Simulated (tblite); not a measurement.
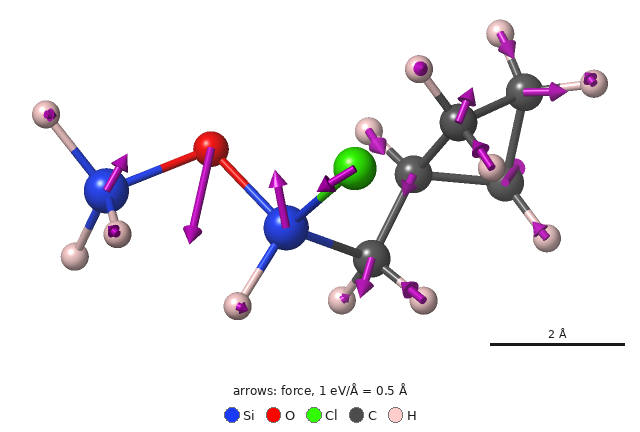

Starting geometry of C5H13ClOSi2 with the computed forces as purple arrows. The picture is a ball-and-stick view, seen from a free direction.

These are results of GFN2-xTB geometry optimisation, gas phase in tblite 0.8.0, not measurements. 

### Is this structure relaxed? If not, where do the atoms go?

It isn't relaxed: the largest force vector, on the O atom, is 3.36 eV/Å. The final displacements have little in common with the starting forces (cosine between the two patterns 0.28). After 212 geometry steps the energy has fallen by 1.716 eV. The largest move after the best rigid fit is that of an H atom, 2.17 Å. Largest moves by element: H 2.17 Å, O 1.44 Å, Si 0.99 Å, Cl 0.91 Å, C 0.60 Å. Among the contacts that change: Si–Si 2.745 → 3.182 Å, O–Si 1.749 → 1.627 Å, O–Si 1.731 → 1.615 Å, Cl–Si 2.097 → 2.009 Å. Bond angles that change, for instance: Si–O–Si 104.1° → 157.9°, H–C–H 115.4° → 108.7°, C–C–H 114.6° → 108.3°. Among other motions, torsion angles change about O–Si by about 180°, O–Si by about 170°.

Run time: the GFN2-xTB geometry optimisation behind this (22 atoms in its input) took 4.3 s on one thread of Arm Neoverse N1, with a peak memory of 0.18 GiB. The host was shared with other jobs, which can slow a run.
